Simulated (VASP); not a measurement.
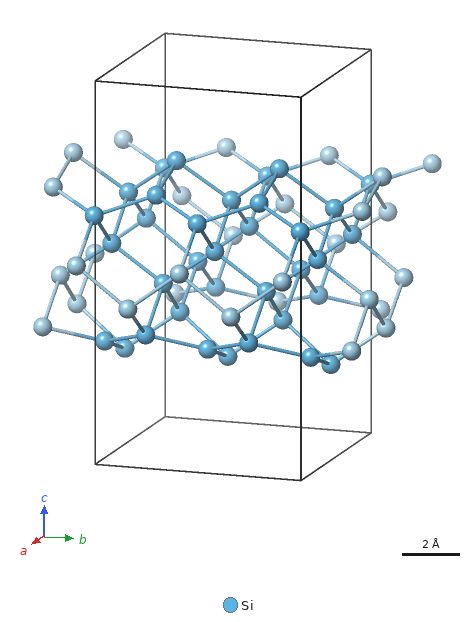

Figure 1. The structure (ball-and-stick view of the 1 × 2 repeat of the cell, with the vacuum cut short, seen slightly off an axis; neighbours outside the cell are drawn fainter).

**Workfunction calculation, with input and output: Si (part 1 of 2)**

System: Si (slab, 12 atoms in the cell).
Method: Kohn-Sham DFT of a periodic cell, PBE, VASP PAW PBE potentials, recommended, no spin polarisation (VASP 6.6.1).

## OSZICAR
```
N       E                     dE             d eps       ncg     rms          rms(c)
DAV:   1     0.163813572687E+03    0.16381E+03   -0.10474E+04   760   0.596E+02
DAV:   2    -0.458289047624E+02   -0.20964E+03   -0.20262E+03  1003   0.156E+02
DAV:   3    -0.611118015754E+02   -0.15283E+02   -0.15064E+02   925   0.450E+01
DAV:   4    -0.616883302163E+02   -0.57653E+00   -0.57449E+00  1136   0.981E+00
DAV:   5    -0.617010447047E+02   -0.12714E-01   -0.12707E-01  1043   0.144E+00    0.127E+01
DAV:   6    -0.603035707916E+02    0.13975E+01   -0.21059E+00   884   0.550E+00    0.752E+00
DAV:   7    -0.599429736662E+02    0.36060E+00   -0.19955E+00   929   0.496E+00    0.112E+00
DAV:   8    -0.599280151540E+02    0.14959E-01   -0.20593E-01   842   0.218E+00    0.736E-01
DAV:   9    -0.599298501759E+02   -0.18350E-02   -0.41553E-02  1016   0.774E-01    0.372E-01
DAV:  10    -0.599310744087E+02   -0.12242E-02   -0.26333E-03  1013   0.235E-01    0.175E-01
DAV:  11    -0.599321808825E+02   -0.11065E-02   -0.24254E-03   898   0.202E-01    0.639E-02
DAV:  12    -0.599326669391E+02   -0.48606E-03   -0.41899E-04  1041   0.791E-02    0.486E-02
DAV:  13    -0.599334383324E+02   -0.77139E-03   -0.63324E-04   863   0.767E-02    0.262E-02
DAV:  14    -0.599335793215E+02   -0.14099E-03   -0.46372E-05  1128   0.232E-02    0.172E-02
DAV:  15    -0.599338483088E+02   -0.26899E-03   -0.26835E-05   849   0.217E-02    0.814E-03
DAV:  16    -0.599339665877E+02   -0.11828E-03   -0.17962E-05   863   0.134E-02    0.335E-03
DAV:  17    -0.599340098503E+02   -0.43263E-04   -0.36163E-06   932   0.591E-03    0.195E-03
DAV:  18    -0.599340335327E+02   -0.23682E-04   -0.20797E-06   793   0.374E-03    0.157E-03
DAV:  19    -0.599340391669E+02   -0.56342E-05   -0.42176E-07   724   0.156E-03    0.108E-03
DAV:  20    -0.599340541605E+02   -0.14994E-04   -0.99457E-07   693   0.223E-03    0.784E-04
DAV:  21    -0.599340601767E+02   -0.60162E-05   -0.13711E-07   656   0.108E-03    0.428E-04
DAV:  22    -0.599340670191E+02   -0.68424E-05   -0.34548E-07   668   0.131E-03    0.241E-04
DAV:  23    -0.599340675860E+02   -0.56690E-06   -0.13569E-08   624   0.472E-04    0.172E-04
DAV:  24    -0.599340683058E+02   -0.71974E-06   -0.22779E-08   594   0.421E-04    0.774E-05
DAV:  25    -0.599340685088E+02   -0.20301E-06   -0.49229E-09   512   0.237E-04    0.700E-05
DAV:  26    -0.599340685847E+02   -0.75916E-07   -0.20084E-09   491   0.135E-04
   1 F= -.59934069E+02 E0= -.59934069E+02  d E =-.105433E-11
```

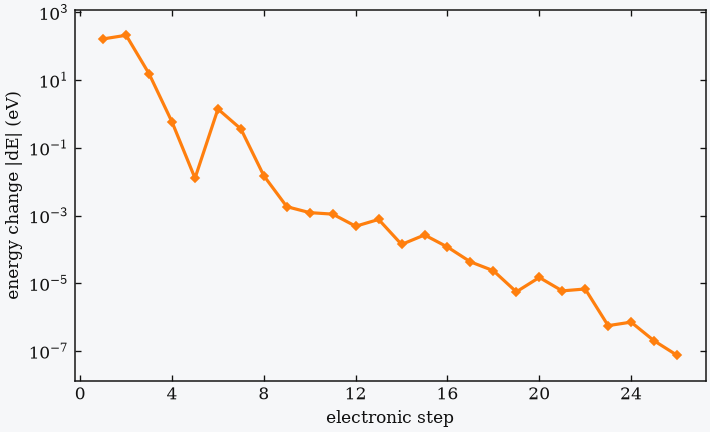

Figure 2. Convergence of the self-consistent field: energy change |dE| against the electronic step. It takes 26 electronic steps. The density is held fixed in the first few steps, and dE rises again when its update begins.

## Parts of OUTCAR
```
SYSTEM = Si
   PREC = Accurate
   ENCUT = 230
   EDIFF = 1E-7
   ISMEAR = 0
   LREAL = .FALSE.
   LASPH = .TRUE.
   NELM = 60
   ISIF = 2
   GGA = PE

 ion  position               nearest neighbor table
   1  0.862  1.000  0.372-   4 2.34   4 2.34   2 2.35   6 2.94   6 2.94
   2  0.574  0.000  0.337-   1 2.35   3 2.41   3 2.41
   3  0.523  0.500  0.401-   6 2.35   2 2.41   2 2.41   5 2.42
   4  0.012  0.500  0.402-   1 2.34   1 2.34   5 2.42   6 2.42
   5  0.268  0.500  0.467-   8 2.40   8 2.40   4 2.42   3 2.42
   6  0.761  0.500  0.469-   7 2.34   7 2.34   3 2.35   4 2.42   1 2.94   1 2.94
   7  0.761  0.000  0.531-   6 2.34   6 2.34   9 2.35  10 2.42  11 2.94  11 2.94
   8  0.268  1.000  0.533-   5 2.40   5 2.40  10 2.42   9 2.42
   9  0.523  0.000  0.599-   7 2.35  12 2.41  12 2.41   8 2.42
  10  0.012  1.000  0.598-  11 2.34  11 2.34   8 2.42   7 2.42
  11  0.862  0.500  0.628-  10 2.34  10 2.34  12 2.35   7 2.94   7 2.94
  12  0.574  0.500  0.663-  11 2.35   9 2.41   9 2.41

  LATTYP: Found a simple orthorhombic cell.
 ALAT       =     3.8642395700
 B/A-ratio  =     2.0000000026
 C/A-ratio  =     5.5460006068

  Lattice vectors:

 A1 = (   0.0000000000,  -3.8642395700,   0.0000000000)
 A2 = (   7.7284791500,   0.0000000000,   0.0000000000)
 A3 = (   0.0000000000,   0.0000000000,  21.4310750000)

Analysis of symmetry for initial positions (statically):
=====================================================================
 Subroutine PRICEL returns:
 Original cell was already a primitive cell.

 Routine SETGRP: Setting up the symmetry group for a
 simple orthorhombic supercell.

 Subroutine GETGRP returns: Found  4 space group operations
 (whereof  2 operations were pure point group operations)
 out of a pool of  8 trial point group operations.

The static configuration has the point symmetry C_1h.
 The point group associated with its full space group is C_2v.

Analysis of symmetry for dynamics (positions and initial velocities):
=====================================================================
 Subroutine PRICEL returns:
 Original cell was already a primitive cell.

 Routine SETGRP: Setting up the symmetry group for a
 simple orthorhombic supercell.

 Subroutine GETGRP returns: Found  4 space group operations
 (whereof  2 operations were pure point group operations)
 out of a pool of  8 trial point group operations.

The dynamic configuration has the point symmetry C_1h.
 The point group associated with its full space group is C_2v.

 Subroutine INISYM returns: Found  4 space group operations
 (whereof  2 operations are pure point group operations),
 and found     1 'primitive' translations

----------------------------------------------------------------------------------------

                                     Primitive cell

  volume of cell :     640.0325

  direct lattice vectors                    reciprocal lattice vectors
     7.728479150  0.000000000  0.000000000     0.129391563  0.000000000  0.000000000
     0.000000000  3.864239570  0.000000000     0.000000000  0.258783127  0.000000000
     0.000000000  0.000000000 21.431075000     0.000000000  0.000000000  0.046661215

  length of vectors
     7.728479150  3.864239570 21.431075000     0.129391563  0.258783127  0.046661215

  position of ions in fractional coordinates (direct lattice)
     0.861678122  1.000000000  0.372251735
     0.574439801  0.000000000  0.336700162
     0.522876998  0.500000000  0.401416807
     0.011818702  0.500000000  0.401834481
     0.267716205  0.500000000  0.466636823
     0.761467590  0.500000000  0.469409623
     0.761467796  0.000000000  0.530590427
     0.267716663  1.000000000  0.533363161
     0.522877505  0.000000000  0.598583259
     0.011819336  1.000000000  0.598165392
     0.861679898  0.500000000  0.627748420
     0.574441384  0.500000000  0.663299708

  ion indices of the primitive-cell ions
   primitive index   ion index
                 1           1
                 2           2
                 3           3
                 4           4
                 5           5
                 6           6
                 7           7
                 8           8
                 9           9
                10          10
                11          11
                12          12

----------------------------------------------------------------------------------------

 KPOINTS: regular mesh

Automatic generation of k-mesh.
 Grid dimensions read from file:
 generate k-points for:    4    7    1

 Generating k-lattice:

  Cartesian coordinates                     Fractional coordinates (reciprocal lattice)
     0.032347891  0.000000000  0.000000000     0.250000000  0.000000000  0.000000000
     0.000000000  0.036969018  0.000000000     0.000000000  0.142857143  0.000000000
     0.000000000  0.000000000  0.046661215     0.000000000  0.000000000  1.000000000

  Length of vectors
     0.032347891  0.036969018  0.046661215

  Shift w.r.t. Gamma in fractional coordinates (k-lattice)
     0.000000000  0.000000000  0.000000000

 Subroutine IBZKPT returns following result:
 ===========================================

 Found     12 irreducible k-points:

 Following reciprocal coordinates:
            Coordinates               Weight
  0.000000  0.000000  0.000000      1.000000
  0.250000  0.000000  0.000000      2.000000
  0.500000  0.000000  0.000000      1.000000
  0.000000  0.142857  0.000000      2.000000
  0.250000  0.142857  0.000000      4.000000
  0.500000  0.142857  0.000000      2.000000
  0.000000  0.285714  0.000000      2.000000
  0.250000  0.285714  0.000000      4.000000
  0.500000  0.285714  0.000000      2.000000
  0.000000  0.428571  0.000000      2.000000
  0.250000  0.428571  0.000000      4.000000
  0.500000  0.428571  0.000000      2.000000
   k-points           NKPTS =     12   k-points in BZ     NKDIM =     12   number of bands    NBANDS=     31
   number of dos      NEDOS =    301   number of ions     NIONS =     12
   total plane-waves  NPLWV =  86400
   dimension x,y,z NGX =    40 NGY =   20 NGZ =  108
   dimension x,y,z NGXF=    80 NGYF=   40 NGZF=  216
   ions per type =              12
   NGX,Y,Z   is equivalent  to a cutoff of   8.60,  8.60,  8.38 a.u.
   NGXF,Y,Z  is equivalent  to a cutoff of  17.21, 17.21, 16.76 a.u.
 SYSTEM =  Si
   PREC   = accura    normal or accurate (medium, high low for compatibility)
   ISTART =      0    job   : 0-new  1-cont  2-samecut
   ICHARG =      2    charge: 1-file 2-atom 10-const
   ISPIN  =      1    spin polarized calculation?
   LNONCOLLINEAR =      F non collinear calculations
   LSORBIT =      F    spin-orbit coupling
   LASPH  =      T    aspherical Exc in radial PAW
   ENCUT  =  230.0 eV  16.90 Ry    4.11 a.u.   9.56  4.78 26.50*2*pi/ulx,y,z
   NELM   =     60;   NELMIN=  2; NELMDL= -5     # of ELM steps
   EDIFF  = 0.1E-06   stopping-criterion for ELM
   LREAL  =      F    real-space projection
   EDIFFG = 0.1E-05   stopping-criterion for IOM
   NSW    =      0    number of steps for IOM
   IBRION =     -1    ionic relax: 0-MD 1-quasi-New 2-CG
   NFREE  =      0    steps in history (QN), initial steepest desc. (CG)
   ISIF   =      2    stress and relaxation
   ISYM   =      2    0-nonsym 1-usesym 2-fastsym
   POTIM  = 0.5000    time-step for ionic-motion
   TEBEG  =    0.0;   TEEND  =   0.0 temperature during run
   PSTRESS=    0.0 pullay stress
   NELECT =      48.0000    total number of electrons
   NUPDOWN=      -1.0000    fix difference up-down
   EMIN   =  10.00;   EMAX   =-10.00  energy-range for DOS
   EFERMI =   0.00;   METHOD = LEGACY
   ISMEAR =     0;   SIGMA  =   0.03  broadening in eV -4-tet -1-fermi 0-gaus
   EFERMI_NEDOS =   21; number of points for ismear=-14 and -15
   IALGO  =     38    algorithm
   IMIX   =      4    mixing-type and parameters
     AMIX     =   0.40;   BMIX     =  1.00
     AMIX_MAG =   1.60;   BMIX_MAG =  1.00
  volume/ion in A,a.u.               =      53.34       359.93
  Fermi-wavevector in a.u.,A,eV,Ry     =   0.690380  1.304628  6.484862  0.476624
  Thomas-Fermi vector in A             =   1.771731
   LORBIT       =      0    0 simple, 1 ext, 2 COOP (PROOUT), +10 PAW based schemes
   GGA     = PE    functional components
   LHFCALC =     F    Hartree Fock is set to
   AEXX    =    0.0000 exact exchange contribution
   IVDW    =     0    specifies the selected vdW correction
   LEPSILON=     F    determine dielectric tensor
   LRPA    =     F    only Hartree local field effects (RPA)
 non-spin polarized calculation
 Gauss-broadening in eV      SIGMA  =   0.03
  energy-cutoff  :      230.00
  volume of cell :      640.03
 maximum number of plane-waves:      5090
 NGX is ok and might be reduce to    40
   NGX = 19   NGY =  9   NGZ = 53

 number of electron      47.9999968 magnetization

 dipolmoment           0.000000      0.000000      0.000084 electrons x Angstroem

 Free energy of the ion-electron system (eV)
  ---------------------------------------------------
  ext. energy  EPLUGINS =         0.00000000
  ---------------------------------------------------
  free energy    TOTEN  =       -59.93406858 eV

  energy without entropy =      -59.93406858  energy(sigma->0) =      -59.93406858

 E-fermi :  -0.7099     XC(G=0):  -4.2772     alpha+bet : -4.4969

 val. band max:       -0.8495387101   @ k =   0.5000   0.1429   0.0000
 cond. band min:      -0.5442529417   @ k =   0.0000   0.4286   0.0000
 fundamental gap:      0.3052857684
 Fermi energy:        -0.7098759908
```

Run time: the VASP run behind this took 44 s on 4 MPI ranks of Intel Xeon Platinum 8488C (Sapphire Rapids). Command: `mpirun -np 4 vasp_std > vasp.out`. The host was shared with other jobs, which can slow a run.
